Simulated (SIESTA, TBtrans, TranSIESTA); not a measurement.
# Green-function transport: Sb chain with a C atom bridging one bond, part 2 of 4

How does Sb chain with a C atom bridging one bond carry current as the voltage rises? The current runs along the third cell vector; the first and last atoms are layers of the leads.

SIESTA 5.4.2, TranSIESTA 5.4.2 and TBtrans 5.4.2; PBEsol, numerical atomic orbitals (SZP), PseudoDojo norm-conserving files converted to PSML; Green functions with half-infinite leads (the session's first sound run).

So far. Step 2 (One principal layer of the lead): SIESTA lists orbital radii in bohr. The longest on the lead's atoms, 6.78 bohr, is 3.59 Å, so two such orbitals overlap up to 7.17 Å; the nearest atoms of layers two apart are 11.00 Å apart. The projectors of the pseudopotentials let the Hamiltonian reach a little farther than the overlap. Step 3 (Self-consistent junction, 0 V, case first run): The open region is not held to a fixed charge; it ends 0.0023 electron under neutrality, which is small.

## (4) T(E) at 0 V, case first run

This step: PBEsol, numerical atomic orbitals (SZP), PseudoDojo norm-conserving files converted to PSML; open system by non-equilibrium Green functions (TBtrans 5.4.2).

T(E) comes from the Green function of the saved Hamiltonian with both leads attached, energy by energy.

The input, TBT.fdf:

```
TS.Voltage 0 eV
%block TBT.k
  1 0 0 0.0
  0 1 0 0.0
  0 0 1 0.0
%endblock TBT.k
%block TBT.Contour.line
  from -2.0125 eV to 2.0125 eV
  delta 0.025 eV
  method mid-rule
%endblock TBT.Contour.line
TBT.T.Bulk true
TBT.DOS.Gf true
TBT.T.Eig 3
TBT.Elecs.Eta 0.0001 eV
TBT.DOS.A true
TBT.Current.Orb true
%include DEV.fdf
```

On the command line:

```console
$ OMP_NUM_THREADS=1 mpirun -n 2 tbtrans TBT.fdf > main.tbt0.out
```

Output:

```text
[set-up: chosen lines alone; mixer, timer, moment and ruler lines and repeats of a warning are left out throughout]
                           *  WELCOME TO TBtrans  *
reinit: Reading from file TBT.fdf
reinit: System Label: DEV
tbt: Number of transport k-points = 1
tbt: Electronic temperature (reference)             =  300.0000 K
tbt: No applied bias
tbt:           >> Electrodes <<
tbt: >> Left
tbt:   Chemical shift                               =    0.000000 eV
tbt:   Electronic temperature                       =  300.000000 K
tbt:   Electrode self-energy imaginary Eta          =  0.1000E-03 eV
tbt: >> Right
tbt:   Chemical shift                               =    0.000000 eV
tbt:   Electronic temperature                       =  300.000000 K
tbt:   Electrode self-energy imaginary Eta          =  0.1000E-03 eV
ts:              >> TBtrans contour <<
 Left principal cell is perfect!
 Right principal cell is perfect!
Region (5): [A]-device
  [ 4 -- 8 ]
  [ 1 -- 3 ]
  [ 4 -- 5 ]
  [ 9 -- 11 ]
  [ 7 -- 8 ]
Region (3): [TRI] device region
tbt: [memory] sum of electrode and sparse: 488.207 kB
tbt: Estimated file size of DEV.TBT.nc: 2.335 MB
[...]
Currents (ensure entire Fermi function window):
Left -> Right, V [V] / I [A]:  0.00000     V /  0.00000     A
Left -> Right, V [V] / P [W]:  0.00000     V /  0.00000     W
```

Run time: 1.6 s. Hardware: 2 MPI ranks of Arm Neoverse V2, shared host; peak memory 0.18 GiB.

Numbers from this step:

* transmission at the Fermi level: 1.777
* open channels of the lead: 2.999
* conductance: 1.777 G₀
* thermopower: 1.642 μV/K

One spin. Transmission against energy, zero at the Fermi level:

```csv
energy (eV),transmission
-2.000,0.212
-1.800,0.368
-1.600,0.691
-1.400,1.21
-1.200,1.52
-1.000,1.73
-0.800,1.85
-0.600,1.91
-0.525,1.91
-0.400,1.91
-0.200,1.86
0.000,1.78
0.200,1.71
0.400,1.70
0.600,1.73
0.800,1.77
1.000,1.83
1.200,1.87
1.400,1.91
1.575,1.93
1.600,1.93
1.800,1.85
2.000,0.993
```

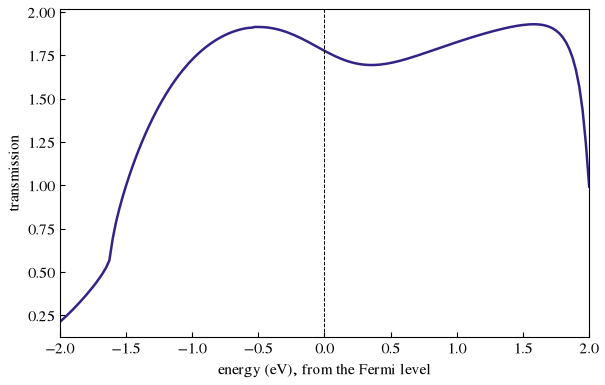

Transmission against energy.

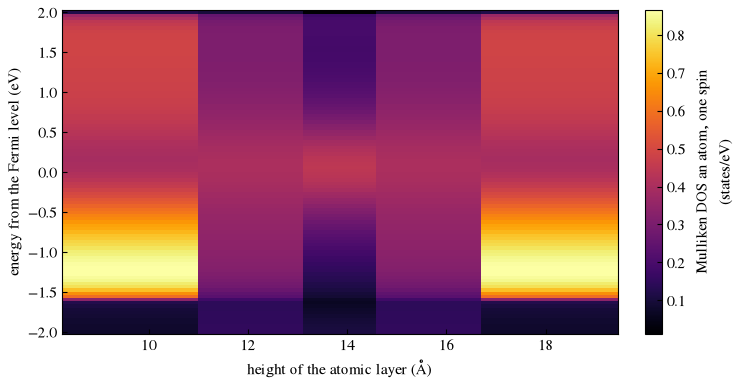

Mulliken DOS an atom, one spin over height of the atomic layer and energy from the Fermi level.

One spin. The open channels of the lead by energy, zero at the Fermi level:

```csv
energy (eV),open channels of the lead
-2.000,1.000
-1.500,3.00
-1.000,3.00
-0.500,3.00
0.000,3.00
0.500,3.00
1.000,3.00
1.500,3.00
2.000,1.00
```

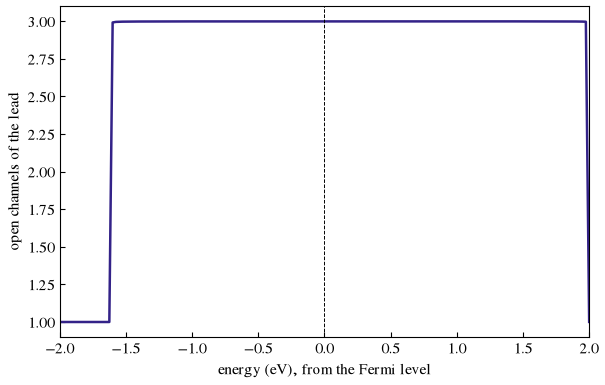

Open channels of the lead, plotted against energy.

One spin; device region. The density of states, device by energy, zero at the Fermi level; read off at these points:

```csv
energy (eV),"density of states, device (states/eV)"
-2.00,0.564
-1.80,0.558
-1.60,1.10
-1.40,2.33
-1.20,2.52
-1.15,2.53
-1.00,2.50
-0.80,2.41
-0.60,2.30
-0.40,2.20
-0.20,2.12
0.00,2.06
0.20,2.02
0.40,1.97
0.60,1.92
0.80,1.86
1.00,1.82
1.20,1.79
1.40,1.78
1.60,1.78
1.80,1.74
2.00,0.456
```

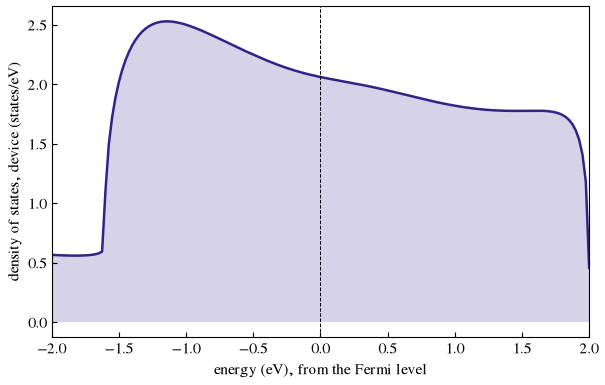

Density of states, device against energy.

The eigenchannel transmission by energy, zero at the Fermi level:

```csv
energy (eV),channel 1,channel 2,channel 3
-2.0000,0.212,8.9e-11,2.8e-11
-1.7500,0.414,1.0e-9,7.2e-10
-1.5000,0.741,0.189,0.0655
-1.2500,0.785,0.506,0.165
-1.0000,0.781,0.700,0.244
-0.7500,0.811,0.741,0.315
-0.5000,0.873,0.653,0.388
-0.2500,0.909,0.499,0.467
0.0000,0.930,0.554,0.293
0.2500,0.944,0.645,0.113
0.5000,0.956,0.727,0.0233
0.7500,0.967,0.793,5.7e-4
1.0000,0.980,0.843,0.00301
1.2500,0.994,0.882,0.00949
1.5000,0.999,0.914,0.0128
1.7500,0.944,0.939,0.0104
2.0000,0.993,1.1e-5,5.5e-8
```

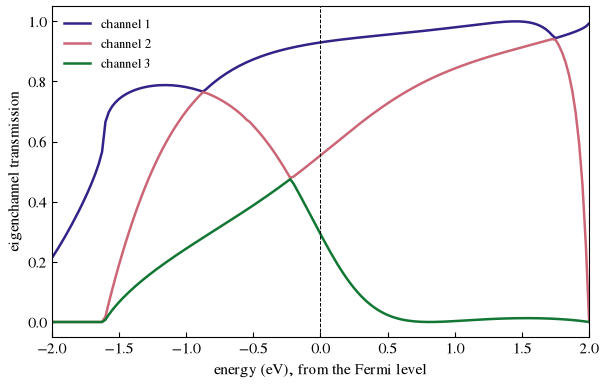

Eigenchannel transmission against energy.

The conductance is 1.78 G0. The largest eigenchannels at the Fermi level pass 0.93, 0.55 and 0.29. By hand: With G0 = 2e²/h = 77.48 µS, G = 1.78 × 77.48 µS = 138 µS, a resistance of 7.26 kΩ. Mott's formula S = −(π²k²T/3e) d ln T/dE has the factor 7.33 µV/K × eV at 300 K; T(−0.05 eV) = 1.798 and T(+0.05 eV) = 1.757 give a slope of -0.228 per eV and S ≈ 1.67 µV/K, against 1.64 from the full integral. The shot noise follows from the channels: F = ΣT(1 − T)/ΣT = 0.519 / 1.78 = 0.29.

## (5) The open system under bias, bias 0.1 V

This step: PBEsol, numerical atomic orbitals (SZP), PseudoDojo norm-conserving files converted to PSML; open system by non-equilibrium Green functions (TranSIESTA 5.4.2).

The lower lead's level is set to +0.05 eV and the upper one's to -0.05 eV. The run starts from the density of the voltage before, since a large jump in bias often fails to converge.

The input, DEV.fdf:

```
SystemLabel DEV
NumberOfAtoms 11
NumberOfSpecies 2
%block ChemicalSpeciesLabel
  1 51 Sb
  2 6 C
%endblock ChemicalSpeciesLabel
LatticeConstant 1.0 Ang
%block LatticeVectors
  9.000000 0.000000 0.000000
  0.000000 9.000000 0.000000
  0.000000 0.000000 27.700000
%endblock LatticeVectors
AtomicCoordinatesFormat Ang
%block AtomicCoordinatesAndAtomicSpecies
  4.500000 4.500000 1.375000 1
  4.500000 4.500000 4.125000 1
  4.500000 4.500000 6.875000 1
  4.500000 4.500000 9.625000 1
  4.500000 4.500000 12.375000 1
  5.805862 4.500000 13.850000 2
  4.500000 4.500000 15.325000 1
  4.500000 4.500000 18.075000 1
  4.500000 4.500000 20.825000 1
  4.500000 4.500000 23.575000 1
  4.500000 4.500000 26.325000 1
%endblock AtomicCoordinatesAndAtomicSpecies
XC.Functional GGA
XC.Authors PBEsol
PAO.BasisSize SZP
PAO.EnergyShift 0.01 Ry
PAO.SplitNorm 0.15
Mesh.Cutoff 250 Ry
ElectronicTemperature 300 K
Spin non-polarized
MaxSCFIterations 120
SCF.MustConverge true
SCF.DM.Tolerance 0.002
SCF.H.Tolerance 0.03 eV
TS.SCF.DM.Tolerance 0.0001
TS.SCF.H.Tolerance 3.675e-04 Ry
SCF.Mixer.Method Pulay
SCF.Mixer.Weight 0.1
SCF.Mixer.History 4
WriteMullikenPop 1
%block kgrid.MonkhorstPack
  1 0 0 0.0
  0 1 0 0.0
  0 0 6 0.0
%endblock kgrid.MonkhorstPack
%block TS.Elecs
  Left
  Right
%endblock TS.Elecs
%block TS.Elec.Left
  HS ELEC.TSHS
  DM-init bulk
  chemical-potential Left
  semi-inf-direction -A3
  electrode-position 1
  bulk true
  Eta 0.0001 eV
  Out-of-core true
  tbt.Out-of-core false
%endblock TS.Elec.Left
%block TS.Elec.Right
  HS ELEC.TSHS
  DM-init bulk
  chemical-potential Right
  semi-inf-direction +A3
  electrode-position end -1
  bulk true
  Eta 0.0001 eV
  Out-of-core true
  tbt.Out-of-core false
%endblock TS.Elec.Right
%block TS.ChemPots
  Left
  Right
%endblock TS.ChemPots
%block TS.ChemPot.Left
  mu V/2
  contour.eq
    begin
      C-Left
      T-Left
    end
%endblock TS.ChemPot.Left
%block TS.Contour.C-Left
  part circle
  from -50.0 eV + V/2 to -10 kT + V/2
  points 25
  method g-legendre
%endblock TS.Contour.C-Left
%block TS.Contour.T-Left
  part tail
  from prev to inf
  points 10
  method g-fermi
%endblock TS.Contour.T-Left
%block TS.ChemPot.Right
  mu -V/2
  contour.eq
    begin
      C-Right
      T-Right
    end
%endblock TS.ChemPot.Right
%block TS.Contour.C-Right
  part circle
  from -50.0 eV - V/2 to -10 kT - V/2
  points 25
  method g-legendre
%endblock TS.Contour.C-Right
%block TS.Contour.T-Right
  part tail
  from prev to inf
  points 10
  method g-fermi
%endblock TS.Contour.T-Right
TS.Elecs.Neglect.Principal true
TS.Contours.Eq.Pole 2.5 eV
%block TS.Contours.nEq
  neq
%endblock TS.Contours.nEq
%block TS.Contour.nEq.neq
  part line
  from -|V|/2 - 5 kT to |V|/2 + 5 kT
  delta 0.02 eV
  method mid-rule
%endblock TS.Contour.nEq.neq
SaveElectrostaticPotential true
DM.UseSaveDM true
SolutionMethod transiesta
TS.Voltage 0.1 eV
TS.SCF.dQ.Converge false
TS.Contours.nEq.Eta 0.005 eV
```

On the command line:

```console
$ OMP_NUM_THREADS=1 mpirun -n 2 siesta DEV.fdf > main.scf0.1.out
```

Output:

```text
[set-up: chosen lines alone; mixer, timer, moment and ruler lines and repeats of a warning are left out throughout]
                           *  WELCOME TO SIESTA  *
reinit: Reading from file DEV.fdf
reinit: System Label: DEV
Semicore shell(s) with 10 electrons included in the valence for Sb
# WARNING: This information might be incomplete!
siesta: System type = chain
initatomlists: Number of atoms, orbitals, and projectors:     11   149   188
redata: Spin configuration                          = none
redata: Mesh Cutoff                                 =   250.0000 Ry
redata: Max. number of SCF Iter                     =      120
Total number of electrons:   154.000000
siesta: k-grid: Number of k-points = 4
ts: Voltage                                         =    0.1000 Volts
ts: Electronic temperature                          =  300.000000 K
ts: Solution method                                 =    BTD
ts:           >> Electrodes <<
ts: >> Left
ts:   Semi-infinite direction for electrode         = negative wrt. E3
ts:   Chemical shift                                =    0.050000 eV
ts:   Electronic temperature                        =  300.000000 K
ts:   Bulk H, S in electrode region                 =    T
ts: >> Right
ts:   Semi-infinite direction for electrode         = positive wrt. E3
ts:   Chemical shift                                =   -0.050000 eV
ts:   Electronic temperature                        =  300.000000 K
ts:   Bulk H, S in electrode region                 =    T
ts:            >> Residual contour <<
ts:    Number of poles                              =   16
ts:    Number of poles                              =   16
ts:          >> Equilibrium contour <<
ts:         >> non-Equilibrium contour <<
 Left principal cell is perfect!
 Right principal cell is perfect!
Attempting to read DM, EDM from TSDE file... Succeeded...
                     *  WELCOME TO TRANSIESTA  *
InitMesh: MESH = 90 x 90 x 270 = 2187000
InitMesh: Mesh cutoff (required, used) =   250.000   262.585 Ry
[...]
transiesta: Charge distribution, target =    154.00000
Total charge                  [Q]  :    153.99728
Device                        [D]  :     63.12869
Left                          [E1] :    44.13194
Left                 / device [C1] :     0.86832
Right                         [E2] :    44.13194
Right                / device [C2] :     0.86832
Other                         [O]  :      0.86806
Excess charge                [dQ]  : -2.72102E-03
ts-q:         D        E1        C1        E2        C2         dQ
ts-q:    63.134    44.132     0.873    44.132     0.864  0.278E-02
[...]
iscf     Eharris(eV)        E_KS(eV)     FreeEng(eV)     dDmax    Ef(eV) dHmax(eV)
ts-scf:    1   -30381.191837   -30381.177247   -30381.177247  0.013783 -4.561905  0.184023
ts-q:    63.120    44.132     0.869    44.132     0.867 -0.123E-01
ts-scf:    2   -30381.030397   -30381.106590   -30381.106590  0.007631 -4.561905  0.145014
ts-q:    63.136    44.132     0.870    44.132     0.867  0.502E-02
ts-scf:    3   -30381.276389   -30381.191481   -30381.191481  0.003437 -4.561905  0.073387
ts-q:    63.129    44.132     0.870    44.132     0.867 -0.279E-02
ts-scf:    4   -30381.114720   -30381.153501   -30381.153501  0.001459 -4.561905  0.020430
ts-q:    63.129    44.132     0.869    44.132     0.867 -0.256E-02
ts-scf:    5   -30381.156589   -30381.155041   -30381.155041  0.001392 -4.561905  0.007540
ts-q:    63.129    44.132     0.869    44.132     0.868 -0.257E-02
ts-scf:    6   -30381.155175   -30381.155106   -30381.155106  0.000199 -4.561905  0.004781
ts-q:    63.129    44.132     0.869    44.132     0.868 -0.254E-02
ts-scf:    7   -30381.155649   -30381.155374   -30381.155374  0.000319 -4.561905  0.001136
ts-q:    63.129    44.132     0.869    44.132     0.868 -0.261E-02
ts-scf:    8   -30381.154738   -30381.155059   -30381.155059  0.000045 -4.561905  0.001076
SCF Convergence by DM+H criterion
max |DM_out - DM_in|         :     0.0000445572
max |H_out - H_in|      (eV) :     0.0010761799
     Q(TS) - Q(dev)          :    -0.0026076482
SCF cycle converged after 8 iterations
[...]
siesta: E_KS(eV) =           -24832.3688
[...]
Max    3.110966    constrained
[...]
Max    3.110966    constrained
[...]
transiesta: Charge distribution, target =    154.00000
Total charge                  [Q]  :    153.99739
Device                        [D]  :     63.12893
Left                          [E1] :    44.13194
Left                 / device [C1] :     0.86855
Right                         [E2] :    44.13194
Right                / device [C2] :     0.86797
Other                         [O]  :      0.86806
Excess charge                [dQ]  : -2.60765E-03
[...]
siesta: Final energy (eV):
siesta:  Band Struct. =   -3824.427688
siesta:       Kinetic =   14563.261205
siesta:       Hartree =   16352.597440
siesta:         Edftu =       0.000000
siesta:       Eso     =       0.000000
siesta:    Ext. field =       0.000000
siesta:         Exch. =   -5784.270949
siesta:         Corr. =    -380.592091
siesta:     Bulk bias =       0.000000
siesta:   Exch.-corr. =   -6164.863040
siesta:  Ion-electron =  -47288.798151
siesta:       Ion-ion =   -2294.566235
siesta:       Ekinion =       0.000000
siesta: D3 dispersion =       0.000000
siesta:         Total =  -24832.368779
ts:         E-dN  =      -0.005040
ts:     Band Stru =   -1573.723059
ts:       Kinetic =    5893.670194
ts:      Ion-elec =  -44167.993418
ts:         Total =  -30381.155059
siesta:         Fermi =      -4.561905
siesta: Atomic forces (eV/Ang):
siesta:      1   -0.000125    0.000000   -0.032781
siesta:      2   -0.008013    0.000000   -0.009408
siesta:      3    0.090558   -0.000000   -0.007204
siesta:      4   -0.009590    0.000000   -0.356334
siesta:      5   -1.679837    0.000000   -3.040415
siesta:      6    3.110966    0.000000    0.081116
siesta:      7   -1.570678    0.000000    2.958227
siesta:      8   -0.020352    0.000000    0.281943
siesta:      9    0.091877    0.000000    0.134333
siesta:     10   -0.008116    0.000000    0.015413
siesta:     11   -0.000113    0.000000   -0.038371
siesta: ----------------------------------------
siesta:    Tot   -0.003422    0.000000   -0.013480
[...]
WARNING: BASIS_ENTHALPY and BASIS_HARRIS_ENTHALPY files are deprecated. They will be removed in future releases.
[...]
Mulliken Atomic Populations:
Atom #   charge [q] valence [e]  Species
     1    -0.000000   15.000000  Sb
     2     0.000215   14.999785  Sb
     3    -0.000460   15.000460  Sb
     4    -0.019467   15.019467  Sb
     5     0.357916   14.642084  Sb
     6    -0.678519    4.678519  C
     7     0.362573   14.637427  Sb
     8    -0.019691   15.019691  Sb
     9    -0.000182   15.000182  Sb
    10     0.000223   14.999777  Sb
    11    -0.000000   15.000000  Sb
--------------------
 Total     0.002608
[...]
dhscf: Vacuum level (max, mean) =    0.136604    0.017074 eV
[...]
Job completed
Job completed
```

Wall time 12 s (2 MPI ranks); peak memory 0.65 GiB.

This step gave:

| Quantity | Value |
| --- | --- |
| excess charge of the open region | -0.00261 e |

Electrostatic, mean over the points within 1.5 Å of the atoms' projections. Table of potential energy less that at 0 V, bias 0.1 V by z:

```csv
z (Å),"potential energy less that at 0 V, bias 0.1 V (eV)"
0,0.0500
2,0.0451
4,0.0405
6,0.0379
8,0.0384
10,0.0167
12,0.0161
14,-0.00254
16,-0.0221
18,-0.0186
20,-0.0422
22,-0.0392
24,-0.0418
26,-0.0462
```

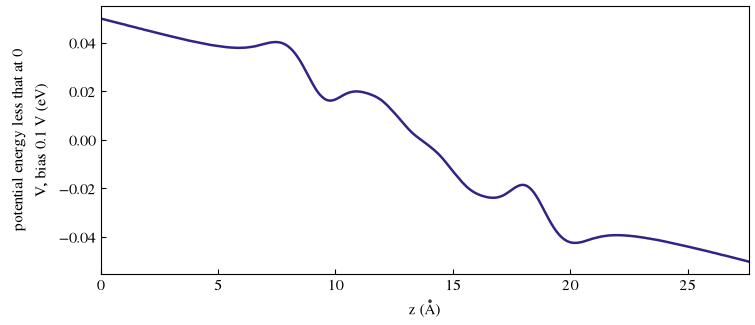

Potential energy less that at 0 V, bias 0.1 V against z.

The open region is not held to a fixed charge; it ends 0.0026 electron under neutrality, which is small. Over a third of the bias falls in the electrode layers or within 2 Å of them; a longer scattering region was not tried.

## (6) Transmission and current under bias, bias 0.1 V

This step: PBEsol, numerical atomic orbitals (SZP), PseudoDojo norm-conserving files converted to PSML; open system by non-equilibrium Green functions (TBtrans 5.4.2).

The transmission is formed anew from the Hamiltonian under bias, and the current is its integral weighted by the difference of the leads' Fermi functions.

TBT.fdf: that of step 4 with these lines changed.

```diff
@@ -1,2 +1,2 @@
-TS.Voltage 0 eV
+TS.Voltage 0.1 eV
 %block TBT.k
```

On the command line:

```console
$ OMP_NUM_THREADS=1 mpirun -n 2 tbtrans TBT.fdf > main.tbt0.1.out
```

Output:

```text
[set-up: chosen lines alone; mixer, timer, moment and ruler lines and repeats of a warning are left out throughout]
                           *  WELCOME TO TBtrans  *
reinit: Reading from file TBT.fdf
reinit: System Label: DEV
tbt: Number of transport k-points = 1
tbt: Electronic temperature (reference)             =  300.0000 K
tbt: Voltage                                        =    0.1000 Volts
tbt:           >> Electrodes <<
tbt: >> Left
tbt:   Chemical shift                               =    0.050000 eV
tbt:   Electronic temperature                       =  300.000000 K
tbt:   Electrode self-energy imaginary Eta          =  0.1000E-03 eV
tbt: >> Right
tbt:   Chemical shift                               =   -0.050000 eV
tbt:   Electronic temperature                       =  300.000000 K
tbt:   Electrode self-energy imaginary Eta          =  0.1000E-03 eV
ts:              >> TBtrans contour <<
 Left principal cell is perfect!
 Right principal cell is perfect!
Region (5): [A]-device
  [ 4 -- 8 ]
  [ 1 -- 3 ]
  [ 4 -- 5 ]
  [ 9 -- 11 ]
  [ 7 -- 8 ]
Region (3): [TRI] device region
tbt: [memory] sum of electrode and sparse: 488.207 kB
tbt: Estimated file size of DEV.TBT.nc: 2.335 MB
[...]
Currents (ensure entire Fermi function window):
Left -> Right, V [V] / I [A]: 0.100000     V / 0.688371E-05 A
Left -> Right, V [V] / P [W]: 0.100000     V / -.348857E-06 W
```

Elapsed: 1.5 s, on 2 MPI ranks; peak memory 0.18 GiB.

Numbers from this step:

* transmission at the Fermi level: 1.776
* current: 1.38e-5 A, both spins

One spin; bias 0.1 V. Table of transmission by energy, zero at the mean Fermi level:

```csv
energy (eV),transmission
-2.000,0.212
-1.800,0.369
-1.600,0.637
-1.400,1.21
-1.200,1.53
-1.000,1.73
-0.800,1.85
-0.600,1.91
-0.475,1.91
-0.400,1.91
-0.200,1.86
0.000,1.78
0.200,1.71
0.400,1.70
0.600,1.72
0.800,1.77
1.000,1.83
1.200,1.87
1.400,1.91
1.575,1.93
1.600,1.93
1.800,1.84
2.000,0.982
```

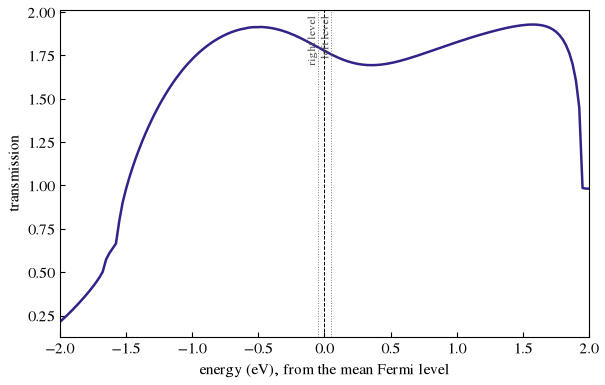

Transmission against energy.

The current is 13.8 μA for both spins, so I/V is 1.78 G0. TBtrans prints one spin, half of that. By hand: Landauer's sum over the window from -0.05 to 0.05 eV: T at five even points is 1.80, 1.79, 1.78, 1.77, 1.76, Simpson's rule gives a mean of 1.78, and I ≈ 77.48 µS × 1.78 × 0.1 V = 13.8 μA, with sharp Fermi edges.

(Continued in part 3 of 4.)

[Logs are printed without paths, hosts, clocks, repeated set-up lines and the standing remarks that a program may print on its own settings, such as how far it seeks lower states.]

[Hosts, paths, dates, database ids (printed as entryN), source tags and the programs' standing remarks are cut or masked in the printed files.]

[The hand estimate by Mott's formula is printed only where it lies within 25 % of the full integral.]
